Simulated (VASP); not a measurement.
# CdTe in VASP: how settings move the LDA single point

The LDA single point of rocksalt CdTe is repeated with altered inputs. Which of them can be trusted? This is a trial cell built on a prototype, not taken from a measured structure, and it needn't be the compound's ground state.

Program: VASP 6.6.1. PAW datasets, plane waves. Values at 0 K without nuclear motion; spin polarisation is off, and the phase may be a hypothetical one.

### 1 The structure to begin with

The cell comes from an earlier relaxation with r2SCAN in another program.

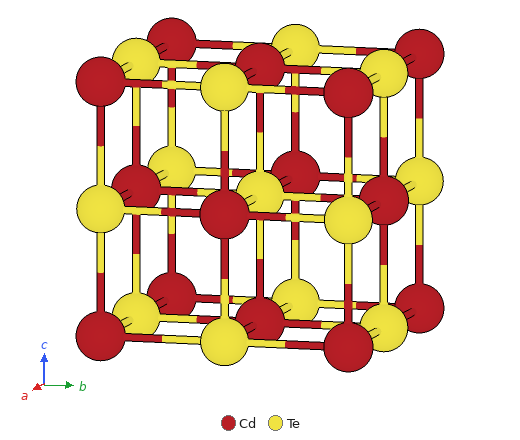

The cell seen slightly off an axis (cadmium red, tellurium yellow). The conventional cell is drawn.

As a file:

```xyz
2
Lattice="0.0000 3.0444 3.0444 3.0444 0.0000 3.0444 3.0444 3.0444 0.0000" Properties=species:S:1:pos:R:3 pbc="T T T"
Cd    0.0000    0.0000    0.0000
Te    3.0444    3.0444    3.0444
```

### 2 Reference

File INCAR:

```
ENCUT = 520.000000
SIGMA = 0.020000
EDIFF = 1.00e-07
GGA = CA
PREC = Accurate
IBRION = -1
ISIF = 2
ISMEAR = -1
NBANDS = 16
NELM = 120
NSW = 0
LASPH = .TRUE.
LCHARG = .FALSE.
LWAVE = .FALSE.
LREAL = .FALSE.
```

File KPOINTS:

```
KPOINTS created by Atomic Simulation Environment
0
Gamma
8 8 8
0 0 0
```

File POSCAR:

```
Cd Te
 1.0000000000000000
     0.0000000000000000    3.0443556720503655    3.0443556720503655
     3.0443556720503655    0.0000000000000000    3.0443556720503655
     3.0443556720503655    3.0443556720503655   -0.0000000000000000
 Cd  Te
   1   1
Cartesian
 -0.0000000000000000 -0.0000000000000000  0.0000000000000000
  3.0443556720503655  3.0443556720503655  3.0443556720503655
```

A file KPOINTS_OPT adds named points for the levels; it doesn't enter the self-consistent loop.

Potentials: the recommended LDA PAW datasets, 18 valence electrons.

Run with:

```sh
$ mpirun -np 1 vasp_std
```

The closing lines of the self-consistent loop in OSZICAR:

```text
DAV:  11    -0.578886363631E+01   -0.15086E-05   -0.23322E-06  1216   0.914E-03    0.158E-02
DAV:  12    -0.578886339706E+01    0.23925E-06   -0.52372E-07  1072   0.661E-03    0.513E-03
DAV:  13    -0.578886339635E+01    0.71736E-09   -0.28557E-08   680   0.849E-04
   1 F= -.57888634E+01 E0= -.57882326E+01  d E =-.126166E-02
```

It took 23 s on 1 MPI rank of Intel Xeon Platinum 8488C, shared host; peak memory 0.18 GiB.

Values of the reference: energy (σ→0) -5.7882 eV, pressure -3.82 GPa, gap on the mesh -1.48 eV.

### 3 Altered input 1

File INCAR:

```
ENCUT = 520.000000
SIGMA = 0.020000
EDIFF = 1.00e-07
GGA = CA
IBRION = -1
ISIF = 2
ISMEAR = -1
NBANDS = 16
NSW = 0
LASPH = .TRUE.
LCHARG = .FALSE.
LWAVE = .FALSE.
LREAL = .FALSE.
PREC = Medium
NELM = 89
```

KPOINTS is that of step 2.

POSCAR is that of step 2.

Run with:

```sh
$ mpirun -np 1 vasp_std
```

Standard output, without the iteration lines:

```text
POSCAR found type information on POSCAR CdTe
 POSCAR found :  2 types and       2 ions
 LDA part: xc-table for (Slater(with rela. corr.)+CA(PZ))
 , standard interpolation
 POSCAR, INCAR and KPOINTS ok, starting setup
 FFT: planning ... GRIDC
 FFT: planning ... GRID_SOFT
 FFT: planning ... GRID
 WAVECAR not read
 entering main loop
```

OSZICAR:

```text
N       E                     dE             d eps       ncg     rms          rms(c)
DAV:   1     0.102156388189E+03    0.10216E+03   -0.83305E+03   936   0.987E+02
DAV:   2    -0.253868818435E+01   -0.10470E+03   -0.98536E+02  1088   0.243E+02
DAV:   3    -0.600360634908E+01   -0.34649E+01   -0.34511E+01  1192   0.457E+01
DAV:   4    -0.602886654270E+01   -0.25260E-01   -0.25259E-01  1200   0.360E+00
DAV:   5    -0.602920925011E+01   -0.34271E-03   -0.34271E-03  1208   0.337E-01    0.557E+00
DAV:   6    -0.580512100944E+01    0.22409E+00   -0.39718E-01  1088   0.756E+00    0.460E+00
DAV:   7    -0.579166339165E+01    0.13458E-01   -0.55566E-02  1128   0.171E+00    0.181E+00
DAV:   8    -0.578924268535E+01    0.24207E-02   -0.47035E-03  1088   0.754E-01    0.334E-01
DAV:   9    -0.578904497142E+01    0.19771E-03   -0.25084E-04  1184   0.125E-01    0.604E-02
DAV:  10    -0.578903979116E+01    0.51803E-05   -0.40205E-05  1136   0.407E-02    0.304E-02
DAV:  11    -0.578904130025E+01   -0.15091E-05   -0.23322E-06  1208   0.914E-03    0.159E-02
DAV:  12    -0.578904106024E+01    0.24001E-06   -0.52460E-07  1056   0.661E-03    0.512E-03
DAV:  13    -0.578904105923E+01    0.10143E-08   -0.28292E-08   680   0.849E-04
   1 F= -.57890411E+01 E0= -.57884102E+01  d E =-.126164E-02
```

Parts of OUTCAR:

```text
k-points           NKPTS =     29   k-points in BZ     NKDIM =     29   number of bands    NBANDS=     16

   NELECT =      18.0000    total number of electrons

   dimension x,y,z NGX =    24 NGY =   24 NGZ =   24
   dimension x,y,z NGXF=    30 NGYF=   30 NGZF=   30

  energy-cutoff  :      520.00
  volume of cell :       56.43
      direct lattice vectors                 reciprocal lattice vectors
     0.000000000  3.044355672  3.044355672    -0.164238366  0.164238366  0.164238366
     3.044355672  0.000000000  3.044355672     0.164238366 -0.164238366  0.164238366
     3.044355672  3.044355672  0.000000000     0.164238366  0.164238366 -0.164238366

 k-points in reciprocal lattice and weights: KPOINTS created by Atomic Simulation Env
   0.00000000  0.00000000  0.00000000       0.002
   0.12500000  0.00000000  0.00000000       0.016
   0.25000000  0.00000000  0.00000000       0.016
   0.37500000  0.00000000  0.00000000       0.016
   0.50000000  0.00000000  0.00000000       0.008
   0.12500000  0.12500000  0.00000000       0.012
   0.25000000  0.12500000  0.00000000       0.047
   0.37500000  0.12500000  0.00000000       0.047
[... 21 more k-points ...]

 E-fermi :   3.7922

 k-point     1 :       0.0000    0.0000    0.0000
  band No.  band energies     occupation
      1      -7.8553      2.00000
      2      -4.4356      2.00000
      3      -4.4356      2.00000
      4      -4.3917      2.00000
      5      -4.3917      2.00000
      6      -4.3917      2.00000
      7       3.3619      2.00000
      8       3.3619      2.00000
      9       3.3619      2.00000
     10       4.0252      0.00002
     11      10.9553      0.00000
     12      10.9553      0.00000
     13      10.9553      0.00000
     14      11.4479      0.00000
     15      11.4479      0.00000
     16      11.4479      0.00000

 k-point     2 :       0.1250    0.0000    0.0000
  band No.  band energies     occupation
      1      -7.7306      2.00000
      2      -4.4566      2.00000
      3      -4.4566      2.00000
      4      -4.3972      2.00000
      5      -4.3811      2.00000
      6      -4.3811      2.00000
      7       1.8855      2.00000
      8       3.4128      2.00000
      9       3.4128      2.00000
     10       5.3712      0.00000
     11       9.8630      0.00000
     12      10.3005      0.00000
     13      10.3005      0.00000
     14      11.3540      0.00000
     15      11.4556      0.00000
     16      11.4556      0.00000

 k-point     3 :       0.2500    0.0000    0.0000
  band No.  band energies     occupation
      1      -7.3914      2.00000
      2      -4.5114      2.00000
      3      -4.5114      2.00000
      4      -4.4161      2.00000
      5      -4.3505      2.00000
      6      -4.3505      2.00000
      7       0.2744      2.00000
      8       3.5533      1.99999
      9       3.5533      1.99999
     10       6.3912      0.00000
     11       8.9734      0.00000
     12       9.0322      0.00000
     13       9.0322      0.00000
     14      11.4619      0.00000
     15      12.3022      0.00000
     16      12.3022      0.00000

[... the tables of k-points 4 to 29 left out ...]

  Total       -1.3478172     -1.3478172     -1.3478172      0.0000000      0.0000000     -0.0000000
  in kB      -38.2670875    -38.2670875    -38.2670875      0.0000000      0.0000000     -0.0000000
  external PRESSURE =     -38.2670875 kB  Pullay stress =       0.0000000 kB

 POSITION                                       TOTAL-FORCE (eV/Angst)
 -----------------------------------------------------------------------------------
      0.00000      0.00000      0.00000        -0.000000     -0.000000     -0.000000
      3.04436      3.04436      3.04436         0.000000      0.000000      0.000000
 -----------------------------------------------------------------------------------
    total drift:                               -0.000000      0.000000      0.000000

  FREE ENERGIE OF THE ION-ELECTRON SYSTEM (eV)
  ---------------------------------------------------
  free  energy   TOTEN  =        -5.7890410592 eV

  energy  without entropy=       -5.7877794157  energy(sigma->0) =       -5.78841024
```

Wall time 11 s (1 MPI rank of Intel Xeon Platinum 8488C, shared host); peak memory 0.13 GiB.

Changed: PREC = Medium, NELM = 89. VASP runs to the end. Against the reference the energy moves by -0.1 meV/atom.

### 4 Altered input 2

File INCAR:

```
SIGMA = 0.020000
EDIFF = 1.00e-07
GGA = CA
PREC = Accurate
IBRION = -1
ISIF = 2
ISMEAR = -1
NBANDS = 16
NSW = 0
LASPH = .TRUE.
LCHARG = .FALSE.
LWAVE = .FALSE.
LREAL = .FALSE.
ENCUT = 600
NELM = 54
```

KPOINTS is that of step 2.

POSCAR is that of step 2.

Run with:

```sh
$ mpirun -np 1 vasp_std
```

Standard output, without the iteration lines:

```text
POSCAR found type information on POSCAR CdTe
 POSCAR found :  2 types and       2 ions
 LDA part: xc-table for (Slater(with rela. corr.)+CA(PZ))
 , standard interpolation
 POSCAR, INCAR and KPOINTS ok, starting setup
 FFT: planning ... GRIDC
 FFT: planning ... GRID_SOFT
 FFT: planning ... GRID
 WAVECAR not read
 entering main loop
```

OSZICAR:

```text
N       E                     dE             d eps       ncg     rms          rms(c)
DAV:   1     0.107516780469E+03    0.10752E+03   -0.91891E+03   960   0.112E+03
DAV:   2    -0.220668302384E+01   -0.10972E+03   -0.10375E+03  1104   0.252E+02
DAV:   3    -0.599955833638E+01   -0.37929E+01   -0.37767E+01  1144   0.475E+01
DAV:   4    -0.602859759069E+01   -0.29039E-01   -0.29037E-01  1256   0.383E+00
DAV:   5    -0.602886905696E+01   -0.27147E-03   -0.27147E-03  1192   0.286E-01    0.556E+00
DAV:   6    -0.580459769121E+01    0.22427E+00   -0.39820E-01  1112   0.759E+00    0.459E+00
DAV:   7    -0.579114959580E+01    0.13448E-01   -0.55252E-02  1104   0.171E+00    0.181E+00
DAV:   8    -0.578872900788E+01    0.24206E-02   -0.47214E-03  1064   0.758E-01    0.331E-01
DAV:   9    -0.578853367763E+01    0.19533E-03   -0.25005E-04  1192   0.124E-01    0.613E-02
DAV:  10    -0.578852862589E+01    0.50517E-05   -0.40175E-05  1120   0.408E-02    0.308E-02
DAV:  11    -0.578853012559E+01   -0.14997E-05   -0.23017E-06  1184   0.904E-03    0.161E-02
DAV:  12    -0.578852989099E+01    0.23459E-06   -0.50544E-07  1024   0.649E-03    0.539E-03
DAV:  13    -0.578852988988E+01    0.11159E-08   -0.29804E-08   632   0.867E-04
   1 F= -.57885299E+01 E0= -.57878989E+01  d E =-.126188E-02
```

From OUTCAR:

```text
k-points           NKPTS =     29   k-points in BZ     NKDIM =     29   number of bands    NBANDS=     16

   NELECT =      18.0000    total number of electrons

   dimension x,y,z NGX =    36 NGY =   36 NGZ =   36
   dimension x,y,z NGXF=    72 NGYF=   72 NGZF=   72

  energy-cutoff  :      600.00
  volume of cell :       56.43
      direct lattice vectors                 reciprocal lattice vectors
     0.000000000  3.044355672  3.044355672    -0.164238366  0.164238366  0.164238366
     3.044355672  0.000000000  3.044355672     0.164238366 -0.164238366  0.164238366
     3.044355672  3.044355672  0.000000000     0.164238366  0.164238366 -0.164238366

 k-points in reciprocal lattice and weights: KPOINTS created by Atomic Simulation Env
   0.00000000  0.00000000  0.00000000       0.002
   0.12500000  0.00000000  0.00000000       0.016
   0.25000000  0.00000000  0.00000000       0.016
   0.37500000  0.00000000  0.00000000       0.016
   0.50000000  0.00000000  0.00000000       0.008
   0.12500000  0.12500000  0.00000000       0.012
   0.25000000  0.12500000  0.00000000       0.047
   0.37500000  0.12500000  0.00000000       0.047
[... 21 more k-points ...]

 E-fermi :   3.7921

 k-point     1 :       0.0000    0.0000    0.0000
  band No.  band energies     occupation
      1      -7.8554      2.00000
      2      -4.4364      2.00000
      3      -4.4364      2.00000
      4      -4.3924      2.00000
      5      -4.3924      2.00000
      6      -4.3924      2.00000
      7       3.3618      2.00000
      8       3.3618      2.00000
      9       3.3618      2.00000
     10       4.0250      0.00002
     11      10.9551      0.00000
     12      10.9551      0.00000
     13      10.9551      0.00000
     14      11.4478      0.00000
     15      11.4478      0.00000
     16      11.4478      0.00000

 k-point     2 :       0.1250    0.0000    0.0000
  band No.  band energies     occupation
      1      -7.7307      2.00000
      2      -4.4574      2.00000
      3      -4.4574      2.00000
      4      -4.3979      2.00000
      5      -4.3818      2.00000
      6      -4.3818      2.00000
      7       1.8854      2.00000
      8       3.4127      2.00000
      9       3.4127      2.00000
     10       5.3710      0.00000
     11       9.8629      0.00000
     12      10.3003      0.00000
     13      10.3003      0.00000
     14      11.3539      0.00000
     15      11.4554      0.00000
     16      11.4554      0.00000

 k-point     3 :       0.2500    0.0000    0.0000
  band No.  band energies     occupation
      1      -7.3914      2.00000
      2      -4.5122      2.00000
      3      -4.5122      2.00000
      4      -4.4167      2.00000
      5      -4.3512      2.00000
      6      -4.3512      2.00000
      7       0.2743      2.00000
      8       3.5532      1.99999
      9       3.5532      1.99999
     10       6.3911      0.00000
     11       8.9732      0.00000
     12       9.0321      0.00000
     13       9.0321      0.00000
     14      11.4618      0.00000
     15      12.3021      0.00000
     16      12.3021      0.00000

[... the tables of k-points 4 to 29 left out ...]

  Total       -1.3615091     -1.3615091     -1.3615091     -0.0000000      0.0000000      0.0000000
  in kB      -38.6558279    -38.6558279    -38.6558279     -0.0000000      0.0000000      0.0000000
  external PRESSURE =     -38.6558279 kB  Pullay stress =       0.0000000 kB

 POSITION                                       TOTAL-FORCE (eV/Angst)
 -----------------------------------------------------------------------------------
      0.00000      0.00000      0.00000         0.000000     -0.000000      0.000000
      3.04436      3.04436      3.04436        -0.000000      0.000000     -0.000000
 -----------------------------------------------------------------------------------
    total drift:                               -0.000000      0.000000      0.000000

  FREE ENERGIE OF THE ION-ELECTRON SYSTEM (eV)
  ---------------------------------------------------
  free  energy   TOTEN  =        -5.7885298899 eV

  energy  without entropy=       -5.7872680059  energy(sigma->0) =       -5.78789895
```

It took 29 s on 1 MPI rank of Intel Xeon Platinum 8488C, shared host; peak memory 0.18 GiB.

Changed: ENCUT = 600, NELM = 54. The run ends normally. Against the reference the energy moves by +0.2 meV/atom.

### 5 All runs together

| run | changed | ending | energy change (meV/atom) | pressure (GPa) | gap on the mesh (eV; negative: overlap) | electronic steps | time | usable |
| --- | --- | --- | --- | --- | --- | --- | --- | --- |
| ref. | – | converged | 0 | -3.8 | -1.48 | 13 | 23 s | yes |
| 1 | PREC = Medium, NELM = 89 | converged | -0.1 | -3.8 | -1.48 | 13 | 11 s | yes |
| 2 | ENCUT = 600, NELM = 54 | converged | 0.2 | -3.9 | -1.48 | 13 | 29 s | yes |

What this shows: Of 2 altered inputs, 2 gave usable results. Among the usable ones with comparable energies, «ENCUT = 600, NELM = 54» moves the energy most, by 0.2 meV/atom.
